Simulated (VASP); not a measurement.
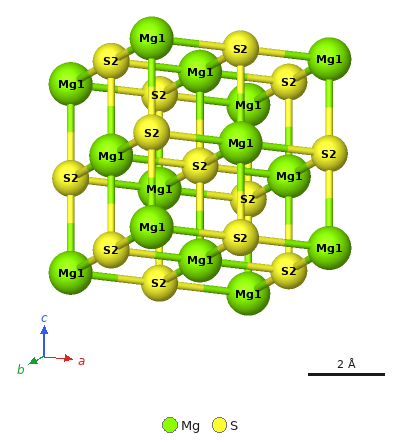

**Figure 1.** The structure as given in the input (ball-and-stick view of the cell 4 times as large as that of the calculation, set on its symmetry axes, seen at an oblique angle; atoms are numbered from 1 in the order of the input). Near neighbours in the crystal (not all of them lie inside the picture): Mg has 6 S at 2.60 Å; S has 6 Mg at 2.60 Å.

# MgS: single-point calculation

The run: single-point calculation of MgS (Fm-3m, 2 atoms in the cell). Method and program: DFT, plane waves, PAW, settings varied from a PBE run (VASP 6.6.1).

The structure was built on a prototype by a generator. The geometry comes from this level: r2SCAN.

### INCAR
```
ENCUT = 520.000000
SIGMA = 0.020000
EDIFF = 1.00e-07
GGA = PE
PREC = Accurate
IBRION = -1
ISIF = 2
ISMEAR = -1
NELM = 120
NSW = 0
LASPH = .TRUE.
LCHARG = .FALSE.
LWAVE = .FALSE.
LREAL = .FALSE.
NELECT = 9
NBANDS = 44
```

### KPOINTS
```
KPOINTS created by Atomic Simulation Environment
0
Gamma
8 8 8
0 0 0
```

### POSCAR
```
Mg S
 1.0000000000000000
     0.0000000000000000    2.6015179371121850    2.6015179371121850
     2.6015179371121850   -0.0000000000000000    2.6015179371121850
     2.6015179371121850    2.6015179371121850   -0.0000000000000000
 Mg  S
   1   1
Cartesian
 -0.0000000000000000 -0.0000000000000000  0.0000000000000000
  2.6015179371121850  2.6015179371121850  2.6015179371121850
```

Run as:
```bash
mpirun -np 1 vasp_std
```

### OSZICAR
```
N       E                     dE             d eps       ncg     rms          rms(c)
DAV:   1     0.375286132241E+02    0.37529E+02   -0.29657E+03  2560   0.160E+02
DAV:   2     0.127653948936E+00   -0.37401E+02   -0.35111E+02  3208   0.530E+01
DAV:   3    -0.973902806487E+00   -0.11016E+01   -0.10906E+01  3264   0.791E+00
DAV:   4    -0.975997031075E+00   -0.20942E-02   -0.20938E-02  3216   0.336E-01
DAV:   5    -0.975999806557E+00   -0.27755E-05   -0.27755E-05  3096   0.137E-02    0.100E+01
DAV:   6    -0.681464494337E+00    0.29454E+00   -0.99084E-01  3016   0.137E+00    0.647E+00
DAV:   7    -0.662621008665E+00    0.18843E-01   -0.39237E-02  3260   0.349E-01    0.294E+00
DAV:   8    -0.660188951080E+00    0.24321E-02   -0.26846E-03  3216   0.111E-01    0.187E-01
DAV:   9    -0.660165837528E+00    0.23114E-04   -0.11305E-03  3028   0.492E-02    0.877E-02
DAV:  10    -0.660113176915E+00    0.52661E-04   -0.13093E-04  3140   0.234E-02    0.295E-02
DAV:  11    -0.660107353046E+00    0.58239E-05   -0.88605E-06  3128   0.520E-03    0.170E-02
DAV:  12    -0.660105808434E+00    0.15446E-05   -0.21837E-06  3204   0.241E-03    0.678E-03
DAV:  13    -0.660105545246E+00    0.26319E-06   -0.42562E-07  2948   0.106E-03    0.325E-03
DAV:  14    -0.660105589282E+00   -0.44035E-07   -0.26378E-07  2968   0.850E-04
   1 F= -.66010559E+00 E0= -.65939700E+00  d E =-.141718E-02
```

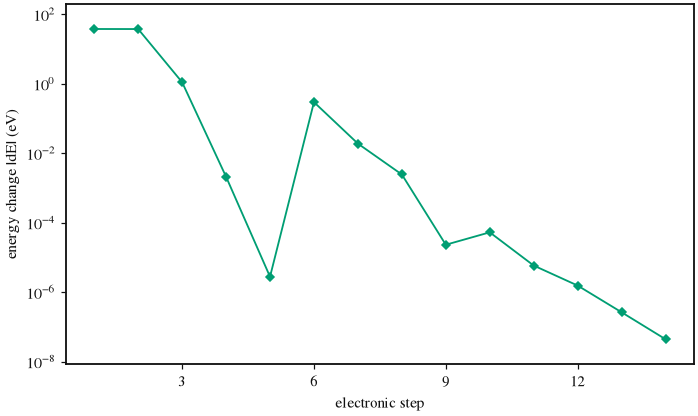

**Figure 2.** Convergence of the self-consistent field: energy change |dE| against the electronic step. It takes 14 electronic steps. The density is held fixed in the first few steps, and dE rises again when its update begins.

### Parts of OUTCAR
```
k-points           NKPTS =     29   k-points in BZ     NKDIM =     29   number of bands    NBANDS=     44

   NELECT =       9.0000    total number of electrons

   dimension x,y,z NGX =    28 NGY =   28 NGZ =   28
   dimension x,y,z NGXF=    56 NGYF=   56 NGZF=   56

  energy-cutoff  :      520.00
  volume of cell :       35.21
      direct lattice vectors                 reciprocal lattice vectors
     0.000000000  2.601517937  2.601517937    -0.192195484  0.192195484  0.192195484
     2.601517937  0.000000000  2.601517937     0.192195484 -0.192195484  0.192195484
     2.601517937  2.601517937  0.000000000     0.192195484  0.192195484 -0.192195484

 k-points in reciprocal lattice and weights: KPOINTS created by Atomic Simulation Env
   0.00000000  0.00000000  0.00000000       0.002
   0.12500000  0.00000000  0.00000000       0.016
   0.25000000  0.00000000  0.00000000       0.016
   0.37500000  0.00000000  0.00000000       0.016
   0.50000000  0.00000000  0.00000000       0.008
   0.12500000  0.12500000  0.00000000       0.012
   0.25000000  0.12500000  0.00000000       0.047
   0.37500000  0.12500000  0.00000000       0.047
   0.50000000  0.12500000  0.00000000       0.047
  -0.37500000  0.12500000  0.00000000       0.047
  -0.25000000  0.12500000  0.00000000       0.047
  -0.12500000  0.12500000  0.00000000       0.023
   0.25000000  0.25000000  0.00000000       0.012
   0.37500000  0.25000000  0.00000000       0.047
   0.50000000  0.25000000  0.00000000       0.047
  -0.37500000  0.25000000  0.00000000       0.047
  -0.25000000  0.25000000  0.00000000       0.023
   0.37500000  0.37500000  0.00000000       0.012
   0.50000000  0.37500000  0.00000000       0.047
  -0.37500000  0.37500000  0.00000000       0.023
   0.50000000  0.50000000  0.00000000       0.006
   0.37500000  0.25000000  0.12500000       0.047
   0.50000000  0.25000000  0.12500000       0.094
  -0.37500000  0.25000000  0.12500000       0.047
   0.50000000  0.37500000  0.12500000       0.047
  -0.37500000  0.37500000  0.12500000       0.094
  -0.25000000  0.37500000  0.12500000       0.047
  -0.37500000  0.50000000  0.12500000       0.023
  -0.25000000  0.50000000  0.25000000       0.012

 E-fermi :   8.1708

 k-point     1 :       0.0000    0.0000    0.0000
  band No.  band energies     occupation
      1      -9.3608      2.00000
      2       3.3686      2.00000
      3       3.3686      2.00000
      4       3.3686      2.00000
      5       6.8746      2.00000
      6      11.0922      0.00000
      7      11.0922      0.00000
      8      11.0922      0.00000
      9      13.6325      0.00000
     10      13.6325      0.00000
     11      15.3787      0.00000
     12      16.4442      0.00000
     13      16.4442      0.00000
     14      16.4442      0.00000
     15      24.3488      0.00000
     16      29.8055      0.00000
     17      29.8055      0.00000
     18      29.8055      0.00000
     19      34.1848      0.00000
     20      34.1848      0.00000
     21      34.1848      0.00000
     22      35.1016      0.00000
     23      35.1016      0.00000
     24      37.9225      0.00000
     25      37.9225      0.00000
     26      37.9225      0.00000
     27      39.7733      0.00000
     28      39.7733      0.00000
     29      45.6274      0.00000
     30      45.6274      0.00000
     31      45.6274      0.00000
     32      46.2409      0.00000
     33      49.2873      0.00000
     34      49.2873      0.00000
     35      49.2873      0.00000
     36      51.9474      0.00000
     37      51.9474      0.00000
     38      51.9474      0.00000
     39      53.7968      0.00000
     40      53.7968      0.00000
     41      53.7968      0.00000
     42      54.5795      0.00000
     43      54.5799      0.00000
     44      54.6356      0.00000

 k-point     2 :       0.1250    0.0000    0.0000
  band No.  band energies     occupation
      1      -9.2064      2.00000
      2       2.2759      2.00000
      3       3.2629      2.00000
      4       3.2629      2.00000
      5       7.6945      2.00000
      6      10.7532      0.00000
      7      11.3521      0.00000
      8      11.3521      0.00000
      9      12.9764      0.00000
     10      12.9764      0.00000
     11      15.8452      0.00000
     12      17.0083      0.00000
     13      17.8183      0.00000
     14      17.8183      0.00000
     15      25.0716      0.00000
     16      28.2691      0.00000
     17      28.2851      0.00000
     18      28.2851      0.00000
     19      33.0383      0.00000
     20      33.0383      0.00000
     21      35.3729      0.00000
     22      35.5700      0.00000
     23      35.5700      0.00000
     24      37.8132      0.00000
     25      37.8132      0.00000
     26      38.1741      0.00000
     27      42.0039      0.00000
     28      42.0039      0.00000
     29      43.6490      0.00000
     30      44.5676      0.00000
     31      44.5676      0.00000
     32      46.9550      0.00000
     33      49.0259      0.00000
     34      49.3025      0.00000
     35      49.3025      0.00000
     36      50.0798      0.00000
     37      50.0798      0.00000
     38      50.6985      0.00000
     39      50.8287      0.00000
     40      52.9090      0.00000
     41      52.9558      0.00000
     42      52.9558      0.00000
     43      53.6260      0.00000
     44      54.5768      0.00000

 k-point     3 :       0.2500    0.0000    0.0000
  band No.  band energies     occupation
      1      -8.7877      2.00000
      2       0.4741      2.00000
      3       3.0336      2.00000
      4       3.0336      2.00000
      5       8.0768      1.98197
      6      11.0318      0.00000
      7      11.0318      0.00000
      8      11.4927      0.00000
      9      13.4959      0.00000
     10      13.4959      0.00000
     11      15.0395      0.00000
     12      20.1960      0.00000
     13      20.4294      0.00000
     14      20.4294      0.00000
     15      24.5425      0.00000
     16      24.9255      0.00000
     17      24.9255      0.00000
     18      28.0369      0.00000
     19      32.2162      0.00000
     20      32.2162      0.00000
     21      35.4455      0.00000
     22      35.4455      0.00000
     23      36.6794      0.00000
     24      37.2757      0.00000
     25      37.2757      0.00000
     26      38.9221      0.00000
     27      39.8668      0.00000
     28      42.3998      0.00000
     29      42.3998      0.00000
     30      44.6353      0.00000
     31      45.8903      0.00000
     32      45.8903      0.00000
     33      47.4097      0.00000
     34      47.4097      0.00000
     35      47.4119      0.00000
     36      49.0317      0.00000
     37      49.5200      0.00000
     38      50.3767      0.00000
     39      50.3767      0.00000
     40      52.1820      0.00000
     41      52.1820      0.00000
     42      52.4375      0.00000
     43      53.2044      0.00000
     44      53.3282      0.00000

 k-point     4 :       0.3750    0.0000    0.0000
  band No.  band energies     occupation
      1      -8.2736      2.00000
      2      -1.0010      2.00000
      3       2.8329      2.00000
      4       2.8329      2.00000
      5       7.7664      2.00000
      6      10.3775      0.00000
      7      10.3775      0.00000
      8      13.0705      0.00000
      9      14.6396      0.00000
     10      15.4592      0.00000
     11      15.4592      0.00000
     12      21.3374      0.00000
     13      21.3374      0.00000
     14      21.9000      0.00000
     15      23.6079      0.00000
     16      23.6079      0.00000
     17      24.2516      0.00000
     18      30.2013      0.00000
     19      30.2013      0.00000
     20      30.6044      0.00000
     21      34.4839      0.00000
     22      35.3808      0.00000
     23      35.3808      0.00000
     24      37.5258      0.00000
     25      37.5258      0.00000
     26      37.7734      0.00000
     27      40.1201      0.00000
     28      40.6213      0.00000
     29      40.6213      0.00000
     30      40.9266      0.00000
     31      43.7383      0.00000
     32      43.7383      0.00000
     33      44.6768      0.00000
     34      48.4444      0.00000
     35      50.6586      0.00000
     36      50.6586      0.00000
     37      50.6878      0.00000
     38      51.7566      0.00000
     39      51.7566      0.00000
     40      52.0766      0.00000
     41      52.2689      0.00000
     42      52.2689      0.00000
     43      53.2484      0.00000
     44      53.2545      0.00000

 k-point     5 :       0.5000    0.0000    0.0000
  band No.  band energies     occupation
      1      -8.0166      2.00000
      2      -1.5942      2.00000
      3       2.7564      2.00000
      4       2.7564      2.00000
      5       7.6195      2.00000
      6      10.1321      0.00000
      7      10.1321      0.00000
      8      13.4412      0.00000
      9      15.1701      0.00000
     10      17.6873      0.00000
     11      17.6873      0.00000
     12      18.6339      0.00000
     13      18.6339      0.00000
     14      20.4855      0.00000
     15      26.3309      0.00000
     16      26.3309      0.00000
     17      27.6436      0.00000
     18      27.6436      0.00000
     19      27.6779      0.00000
     20      30.1966      0.00000
     21      34.3400      0.00000
     22      35.0374      0.00000
     23      35.5931      0.00000
     24      35.5931      0.00000
     25      37.7923      0.00000
     26      37.7923      0.00000
     27      39.8442      0.00000
     28      39.8442      0.00000
     29      40.4078      0.00000
     30      41.1898      0.00000
     31      42.7920      0.00000
     32      42.7920      0.00000
     33      43.0937      0.00000
     34      48.0517      0.00000
     35      50.8178      0.00000
     36      50.8178      0.00000
     37      51.0763      0.00000
     38      51.8877      0.00000
     39      52.0758      0.00000
     40      52.0758      0.00000
     41      52.1241      0.00000
     42      52.1241      0.00000
     43      53.0124      0.00000
     44      56.1449      0.00000

 [... the levels of 23 k-points are left out ...]

 k-point    29 :      -0.2500    0.5000    0.2500
  band No.  band energies     occupation
      1      -7.5851      2.00000
      2       0.0213      2.00000
      3       0.0213      2.00000
      4       0.9390      2.00000
      5       8.5661      0.00000
      6      11.0730      0.00000
      7      11.0730      0.00000
      8      11.2978      0.00000
      9      17.5395      0.00000
     10      17.5395      0.00000
     11      18.9724      0.00000
     12      19.2909      0.00000
     13      22.5276      0.00000
     14      23.3941      0.00000
     15      24.2464      0.00000
     16      24.2464      0.00000
     17      27.2420      0.00000
     18      27.4074      0.00000
     19      27.4074      0.00000
     20      29.9700      0.00000
     21      32.2016      0.00000
     22      33.6403      0.00000
     23      33.6403      0.00000
     24      34.6882      0.00000
     25      34.8990      0.00000
     26      34.9194      0.00000
     27      36.3305      0.00000
     28      36.3305      0.00000
     29      41.1198      0.00000
     30      43.4118      0.00000
     31      43.4118      0.00000
     32      46.8535      0.00000
     33      47.3408      0.00000
     34      47.3408      0.00000
     35      51.0548      0.00000
     36      51.1992      0.00000
     37      51.1992      0.00000
     38      51.5141      0.00000
     39      52.4931      0.00000
     40      53.7303      0.00000
     41      53.7303      0.00000
     42      53.7531      0.00000
     43      54.9602      0.00000
     44      55.6426      0.00000

  Total       11.2731857     11.2731857     11.2731857     -0.0000000     -0.0000000      0.0000000
  in kB      512.9166215    512.9166215    512.9166215     -0.0000000     -0.0000000      0.0000000
  external PRESSURE =     512.9166215 kB  Pullay stress =       0.0000000 kB

 POSITION                                       TOTAL-FORCE (eV/Angst)
 -----------------------------------------------------------------------------------
      0.00000      0.00000      0.00000         0.000000      0.000000     -0.000000
      2.60152      2.60152      2.60152        -0.000000     -0.000000      0.000000
 -----------------------------------------------------------------------------------
    total drift:                                0.000000      0.000000      0.000000

  FREE ENERGIE OF THE ION-ELECTRON SYSTEM (eV)
  ---------------------------------------------------
  free  energy   TOTEN  =        -0.6601055893 eV

  energy  without entropy=       -0.6586884061  energy(sigma->0) =       -0.65939700
```

### Key numbers

```tsv
quantity	value
outcome	converged
space group (tolerance 0.01 Å)	Fm-3m (225)
electrons treated	9
free energy	−0.6601 eV
Fermi energy	8.171 eV
pressure	51.29 GPa
largest force (length of the vector)	under 0.001 eV/Å
hardware	1 CPU thread, shared host
wall time	46 s
peak memory	0.17 GiB
```

### Remarks

Settings chosen away from the usual ones: NELECT changed by +1 from the neutral count; NBANDS changed. These settings are looser than, or depart from, a standard set-up, so the numbers are not reference values for this system.

Hardware used: one MPI rank of Intel Xeon Platinum 8488C. The machine was shared with other jobs.
